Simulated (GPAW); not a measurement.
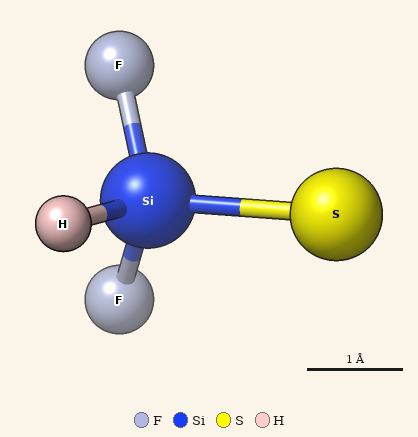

Fig. 1: The input geometry (ball-and-stick view, seen at a tilt).

**Geometry relaxation, with input and output: SiHSF₂ (part 1 of 4)**

SiHSF₂, multiplicity 2, computed with OLYP/sz(dzp), UKS, dispersion D4, scalar-relativistic datasets (GPAW 26.7.0).

The geometry comes from this level: PBE0-D4/def2-TZVP.

Input (relax.py)
```python
from ase.calculators.mixing import SumCalculator
from ase.io import write
from ase.io.zmatrix import parse_zmatrix
from ase.optimize import MDMin
from dftd4.ase import DFTD4
from gpaw import GPAW, setup_paths
from gpaw.atom.configurations import parameters
from gpaw.atom.generator import Generator

zmat = """
F
Si 1 r2
F 2 r3 1 a3
S 2 r4 3 a4 1 d4
H 2 r5 3 a5 1 d5
"""
values = dict(r2=1.582867, r3=1.582777, a3=105.45322, r4=2.103269, a4=111.85209, d4=121.79536, r5=1.474094, a5=110.0461, d5=-118.6453)
mol = parse_zmatrix(zmat, defs=values)
mol.set_cell([12.0, 12.0, 12.0])
mol.center()
mol.set_initial_magnetic_moments([1.0, 0.0, 0.0, 0.0, 0.0])

for symbol in ["F", "H", "S", "Si"]:
    Generator(symbol, xcname="GGA_X_OPTX+GGA_C_LYP", scalarrel=True, nofiles=True, txt=None).run(**parameters[symbol])
setup_paths.insert(0, ".")

dft = GPAW(mode="lcao",
           basis="sz(dzp)",
           h=0.18,
           xc="GGA_X_OPTX+GGA_C_LYP",
           occupations={"name": "fermi-dirac", "width": 0.0, "fixmagmom": True},
           maxiter=100,
           poissonsolver={"name": "MomentCorrectionPoissonSolver", "poissonsolver": "fast", "moment_corrections": 4},
           txt="-")
mol.calc = SumCalculator([DFTD4(method="OLYP"), dft])

opt = MDMin(mol, trajectory="f2hssi.traj")
converged = opt.run(fmax=0.05, steps=100)
print("Converged:", converged)
print(f"Final energy            {mol.get_potential_energy():.5f} eV")
print(f"r(S3-Si1): {mol.get_distance(3, 1):.4f} Ang")
print(f"r(H4-Si1): {mol.get_distance(4, 1):.4f} Ang")
write("relaxed.xyz", mol)
```

Launch command:
```bash
python3 relax.py
```

Log
```
__  _  _
 | _ |_)|_||  |
 |__||  | ||/\| - 26.7.0

units:  Angstrom and eV
cores:  1
OpenMP: False

Versions:
  Python: 3.12.14
  ASE:    3.29.0
  Numpy:  2.5.5
  Scipy:  1.18.1
  Libxc:  7.0.0

Input parameters:
  mode=LCAO(),
  basis={'default': 'sz(dzp)'},
  h=0.18,
  maxiter=100,
  occupations=Occupations(name='fermi-dirac', width=0.0, fixmagmom=True),
  poissonsolver=PoissonSolver(name='MomentCorrectionPoissonSolver', poissonsolver='fast', moment_corrections=4),
  xc=XC(name='GGA_X_OPTX+GGA_C_LYP')
        .----------------------------.
       /|                            |
      / |                            |
     /  |                            |
    /   |                            |
   /    |                            |
  /     |                            |
 *      |                            |
 |      |                            |
 |      |                            |
 |      |            HF              |
 |      |       F   Si               |
 |      |                            |
 |      |                            |
 |      |            S               |
 |      .----------------------------.
 |     /                            /
 |    /                            /
 |   /                            /
 |  /                            /
 | /                            /
 |/                            /
 *----------------------------*

Atoms  # Å, Bohr magnetons
|   | symbol |        x |        y |        z |    initial magnetic moments |
|---|--------|----------|----------|----------|-----------------------------|
| 0 |      F | 4.817176 | 5.751532 | 6.221950 | ( 0.0000,  0.0000,  1.0000) |
| 1 |     Si | 6.400043 | 5.751532 | 6.221950 | ( 0.0000,  0.0000,  0.0000) |
| 2 |      F | 6.821776 | 7.277089 | 6.221950 | ( 0.0000,  0.0000,  0.0000) |
| 3 |      S | 7.182824 | 4.722911 | 4.562753 | ( 0.0000,  0.0000,  0.0000) |
| 4 |      H | 6.905259 | 5.087631 | 7.437247 | ( 0.0000,  0.0000,  0.0000) |

Unit cell  # Å
| periodic |         x |         y |         z |   lengths |    angles |
|----------|-----------|-----------|-----------|-----------|-----------|
|       no | 12.000000 |  0.000000 |  0.000000 | 12.000000 | 90.000000 |
|       no |  0.000000 | 12.000000 |  0.000000 | 12.000000 | 90.000000 |
|       no |  0.000000 |  0.000000 | 12.000000 | 12.000000 | 90.000000 |

Number of symmetries: 1
Symmetry operations  # r_c * U_cc + t_c -> r_c
|   | kind |            matrix            |
|---|------|------------------------------|
| 0 |  E   |  1, 0, 0,  0, 1, 0,  0, 0, 1 |

BZ-sampling:
  Number of BZ points: 1
  Number of IBZ points: 1

  Monkhorst-Pack size: [1, 1, 1]
  Monkhorst-Pack shift: [0, 0, 0]

K-points  # in reciprocal-cell coordinates
|   |                                coordinates |     weight |
|---|--------------------------------------------|------------|
| 0 | (  0.00000000,   0.00000000,   0.00000000) | 1.00000000 |

basis functions: 17
Spin-components: 2 (collinear spins)
Bands:           17
Projectors:      23
Spin-degeneracy: 1
Datatype:        <class 'float'>

  Storage: CPU
  Wave functions: 4_624 bytes (4_624 per core)

Parallelization:
  kpt:    1
  domain: 1
  band:   1

Density:
  Valence electrons: 25.0
  Components: 2
  Grid points: [68 68 68]
  Charge: 0.0  # |e|

Potential:
  Grid points: [68 68 68]

species:
  F:
    name:    Fluorine
    Z:       9.0
    valence: 7
    core:    2
    charge:  0.0  # [|e|]
    file:    F.GGA_X_OPTX+GGA_C_LYP
    compensation charges:
      type: gauss
      rc: 0.20  # [Å]
      lmax: 2
    cutoffs:
      filter: 1.14  # [Å]
      core: 0.74  # [Å]
    projectors
    | kind |    occ | energy [eV] | rcut [Å] |
    |------|--------|-------------|----------|
    |   2s |  2.000 |     -30.129 |    0.635 |
    |   2p |  5.000 |     -11.093 |    0.635 |
    |    s |        |      -2.917 |    0.635 |
    |    p |        |      16.118 |    0.635 |
    |    d |        |       0.000 |    0.635 |

    LCAO basis set for F:
      Name: sz(dzp)
      File: F.dzp.basis.gz
      Number of radial functions: 2
      Number of spherical harmonics: 4
        l=0, rc=3.8594 Bohr: 2s-sz confined orbital
        l=1, rc=4.8750 Bohr: 2p-sz confined orbital
      Number of RI-basis functions 0

  Si:
    name:    Silicon
    Z:       14.0
    valence: 4
    core:    10
    charge:  0.0  # [|e|]
    file:    Si.GGA_X_OPTX+GGA_C_LYP
    compensation charges:
      type: gauss
      rc: 0.33  # [Å]
      lmax: 2
    cutoffs:
      filter: 1.86  # [Å]
      core: 2.06  # [Å]
    projectors
    | kind |    occ | energy [eV] | rcut [Å] |
    |------|--------|-------------|----------|
    |   3s |  2.000 |     -10.661 |    1.058 |
    |   3p |  2.000 |      -3.938 |    1.058 |
    |    s |        |      16.550 |    1.058 |
    |    p |        |      23.273 |    1.058 |
    |    d |        |       0.000 |    1.058 |

    LCAO basis set for Si:
      Name: sz(dzp)
      File: Si.dzp.basis.gz
      Number of radial functions: 2
      Number of spherical harmonics: 4
        l=0, rc=6.8594 Bohr: 3s-sz confined orbital
        l=1, rc=9.0625 Bohr: 3p-sz confined orbital
      Number of RI-basis functions 0

  S:
    name:    Sulfur
    Z:       16.0
    valence: 6
    core:    10
    charge:  0.0  # [|e|]
    file:    S.GGA_X_OPTX+GGA_C_LYP
    compensation charges:
      type: gauss
      rc: 0.24  # [Å]
      lmax: 2
    cutoffs:
      filter: 1.77  # [Å]
      core: 1.62  # [Å]
    projectors
    | kind |    occ | energy [eV] | rcut [Å] |
    |------|--------|-------------|----------|
    |   3s |  2.000 |     -17.189 |    0.974 |
    |   3p |  4.000 |      -6.908 |    0.979 |
    |    s |        |      10.022 |    0.974 |
    |    p |        |      20.303 |    0.979 |
    |    d |        |       0.000 |    0.900 |

    LCAO basis set for S:
      Name: sz(dzp)
      File: S.dzp.basis.gz
      Number of radial functions: 2
      Number of spherical harmonics: 4
        l=0, rc=5.5156 Bohr: 3s-sz confined orbital
        l=1, rc=6.9375 Bohr: 3p-sz confined orbital
      Number of RI-basis functions 0

  H:
    name:    Hydrogen
    Z:       1.0
    valence: 1
    core:    0
    charge:  0.0  # [|e|]
    file:    H.GGA_X_OPTX+GGA_C_LYP
    compensation charges:
      type: gauss
      rc: 0.15  # [Å]
      lmax: 2
    cutoffs:
      filter: 0.85  # [Å]
      core: 0.53  # [Å]
    projectors
    | kind |    occ | energy [eV] | rcut [Å] |
    |------|--------|-------------|----------|
    |   1s |  1.000 |      -6.487 |    0.476 |
    |    s |        |      20.724 |    0.476 |
    |    p |        |       0.000 |    0.476 |

    LCAO basis set for H:
      Name: sz(dzp)
      File: H.dzp.basis.gz
      Number of radial functions: 1
      Number of spherical harmonics: 1
        l=0, rc=6.4219 Bohr: 1s-sz confined orbital
      Number of RI-basis functions 0

Reference energy: -24197.907398  # eV

eigensolver:
  <gpaw.new.lcao.eigensolver.LCAOEigensolver object at 0x7f16a1e14740>
density mixing:
  MSR1-Mixer
  Pratt-step length: 0.05
  Maximum mixing coefficient: 0.75
  Old densities: 10
  SVD Regularization: 0.005
  Good broyden scale: 1.0
  Trust region scale: 1.0
  Backstep threshold: 4.0
  History deletion threshold: 6.0
  Fourier metric: weight=20.0, sigma=0.015

occupation numbers:
  Fixed magnetic moment: 1.000
  # Zero width

FastPoissonSolver using
    Stencil: 6*3+1=19 point O(h^6) finite-difference Laplacian
    FFT axes: []
    FST axes: [np.int64(0), np.int64(1), np.int64(2)]

    1 moment corrections:
      [center] range(0, 4)
xc functional:
  name: GGA_X_OPTX+GGA_C_LYP with 2 nearest neighbor stencil
interpolation: tri-quintic # 5. degree polynomial

        .----------------------------.
       /|                            |
      / |                            |
     /  |                            |
    /   |                            |
   /    |                            |
  /     |                            |
 *      |                            |
 |      |                            |
 |      |                            |
 |      |            HF              |
 |      |       F   Si               |
 |      |                            |
 |      |                            |
 |      |            S               |
 |      .----------------------------.
 |     /                            /
 |    /                            /
 |   /                            /
 |  /                            /
 | /                            /
 |/                            /
 *----------------------------*

Atoms  # Å, Bohr magnetons
|   | symbol |        x |        y |        z |    initial magnetic moments |
|---|--------|----------|----------|----------|-----------------------------|
| 0 |      F | 4.817176 | 5.751532 | 6.221950 | ( 0.0000,  0.0000,  1.0000) |
| 1 |     Si | 6.400043 | 5.751532 | 6.221950 | ( 0.0000,  0.0000,  0.0000) |
| 2 |      F | 6.821776 | 7.277089 | 6.221950 | ( 0.0000,  0.0000,  0.0000) |
| 3 |      S | 7.182824 | 4.722911 | 4.562753 | ( 0.0000,  0.0000,  0.0000) |
| 4 |      H | 6.905259 | 5.087631 | 7.437247 | ( 0.0000,  0.0000,  0.0000) |

Unit cell  # Å
| periodic |         x |         y |         z |   lengths |    angles |
|----------|-----------|-----------|-----------|-----------|-----------|
|       no | 12.000000 |  0.000000 |  0.000000 | 12.000000 | 90.000000 |
|       no |  0.000000 | 12.000000 |  0.000000 | 12.000000 | 90.000000 |
|       no |  0.000000 |  0.000000 | 12.000000 | 12.000000 | 90.000000 |

Number of symmetries: 1
Symmetry operations  # r_c * U_cc + t_c -> r_c
|   | kind |            matrix            |
|---|------|------------------------------|
| 0 |  E   |  1, 0, 0,  0, 1, 0,  0, 0, 1 |

BZ-sampling:
  Number of BZ points: 1
  Number of IBZ points: 1

  Monkhorst-Pack size: [1, 1, 1]
  Monkhorst-Pack shift: [0, 0, 0]

K-points  # in reciprocal-cell coordinates
|   |                                coordinates |     weight |
|---|--------------------------------------------|------------|
| 0 | (  0.00000000,   0.00000000,   0.00000000) | 1.00000000 |

basis functions: 17
Spin-components: 2 (collinear spins)
Bands:           17
Projectors:      23
Spin-degeneracy: 1
Datatype:        <class 'float'>

  Storage: CPU
  Wave functions: 4_624 bytes (4_624 per core)

Parallelization:
  kpt:    1
  domain: 1
  band:   1

Density:
  Valence electrons: 25.0
  Components: 2
  Grid points: [68 68 68]
  Charge: 0.0  # |e|

Potential:
  Grid points: [68 68 68]

species:
  F:
    name:    Fluorine
    Z:       9.0
    valence: 7
    core:    2
    charge:  0.0  # [|e|]
    file:    F.GGA_X_OPTX+GGA_C_LYP
    compensation charges:
      type: gauss
      rc: 0.20  # [Å]
      lmax: 2
    cutoffs:
      filter: 1.14  # [Å]
      core: 0.74  # [Å]
    projectors
    | kind |    occ | energy [eV] | rcut [Å] |
    |------|--------|-------------|----------|
    |   2s |  2.000 |     -30.129 |    0.635 |
    |   2p |  5.000 |     -11.093 |    0.635 |
    |    s |        |      -2.917 |    0.635 |
    |    p |        |      16.118 |    0.635 |
    |    d |        |       0.000 |    0.635 |

    LCAO basis set for F:
      Name: sz(dzp)
      File: F.dzp.basis.gz
      Number of radial functions: 2
      Number of spherical harmonics: 4
        l=0, rc=3.8594 Bohr: 2s-sz confined orbital
        l=1, rc=4.8750 Bohr: 2p-sz confined orbital
      Number of RI-basis functions 0

  Si:
    name:    Silicon
    Z:       14.0
    valence: 4
    core:    10
    charge:  0.0  # [|e|]
    file:    Si.GGA_X_OPTX+GGA_C_LYP
    compensation charges:
      type: gauss
      rc: 0.33  # [Å]
      lmax: 2
    cutoffs:
      filter: 1.86  # [Å]
      core: 2.06  # [Å]
    projectors
    | kind |    occ | energy [eV] | rcut [Å] |
    |------|--------|-------------|----------|
    |   3s |  2.000 |     -10.661 |    1.058 |
    |   3p |  2.000 |      -3.938 |    1.058 |
    |    s |        |      16.550 |    1.058 |
    |    p |        |      23.273 |    1.058 |
    |    d |        |       0.000 |    1.058 |

    LCAO basis set for Si:
      Name: sz(dzp)
      File: Si.dzp.basis.gz
      Number of radial functions: 2
      Number of spherical harmonics: 4
        l=0, rc=6.8594 Bohr: 3s-sz confined orbital
        l=1, rc=9.0625 Bohr: 3p-sz confined orbital
      Number of RI-basis functions 0

  S:
    name:    Sulfur
    Z:       16.0
    valence: 6
    core:    10
    charge:  0.0  # [|e|]
    file:    S.GGA_X_OPTX+GGA_C_LYP
    compensation charges:
      type: gauss
      rc: 0.24  # [Å]
      lmax: 2
    cutoffs:
      filter: 1.77  # [Å]
      core: 1.62  # [Å]
    projectors
    | kind |    occ | energy [eV] | rcut [Å] |
    |------|--------|-------------|----------|
    |   3s |  2.000 |     -17.189 |    0.974 |
    |   3p |  4.000 |      -6.908 |    0.979 |
    |    s |        |      10.022 |    0.974 |
    |    p |        |      20.303 |    0.979 |
    |    d |        |       0.000 |    0.900 |

    LCAO basis set for S:
      Name: sz(dzp)
      File: S.dzp.basis.gz
      Number of radial functions: 2
      Number of spherical harmonics: 4
        l=0, rc=5.5156 Bohr: 3s-sz confined orbital
        l=1, rc=6.9375 Bohr: 3p-sz confined orbital
      Number of RI-basis functions 0

  H:
    name:    Hydrogen
    Z:       1.0
    valence: 1
    core:    0
    charge:  0.0  # [|e|]
    file:    H.GGA_X_OPTX+GGA_C_LYP
    compensation charges:
      type: gauss
      rc: 0.15  # [Å]
      lmax: 2
    cutoffs:
      filter: 0.85  # [Å]
      core: 0.53  # [Å]
    projectors
    | kind |    occ | energy [eV] | rcut [Å] |
    |------|--------|-------------|----------|
    |   1s |  1.000 |      -6.487 |    0.476 |
    |    s |        |      20.724 |    0.476 |
    |    p |        |       0.000 |    0.476 |

    LCAO basis set for H:
      Name: sz(dzp)
      File: H.dzp.basis.gz
      Number of radial functions: 1
      Number of spherical harmonics: 1
        l=0, rc=6.4219 Bohr: 1s-sz confined orbital
      Number of RI-basis functions 0

Reference energy: -24197.907398  # eV

eigensolver:
  <gpaw.new.lcao.eigensolver.LCAOEigensolver object at 0x7f16a1e16540>
density mixing:
  MSR1-Mixer
  Pratt-step length: 0.05
  Maximum mixing coefficient: 0.75
  Old densities: 10
  SVD Regularization: 0.005
  Good broyden scale: 1.0
  Trust region scale: 1.0
  Backstep threshold: 4.0
  History deletion threshold: 6.0
  Fourier metric: weight=20.0, sigma=0.015

occupation numbers:
  Fixed magnetic moment: 1.000
  # Zero width

FastPoissonSolver using
    Stencil: 6*3+1=19 point O(h^6) finite-difference Laplacian
    FFT axes: []
    FST axes: [np.int64(0), np.int64(1), np.int64(2)]
```

Run time: the GPAW run behind this (5 atoms in its input) took 13 min of wall time on one thread of AMD EPYC (Zen 3). The host was shared, so the time is rough.
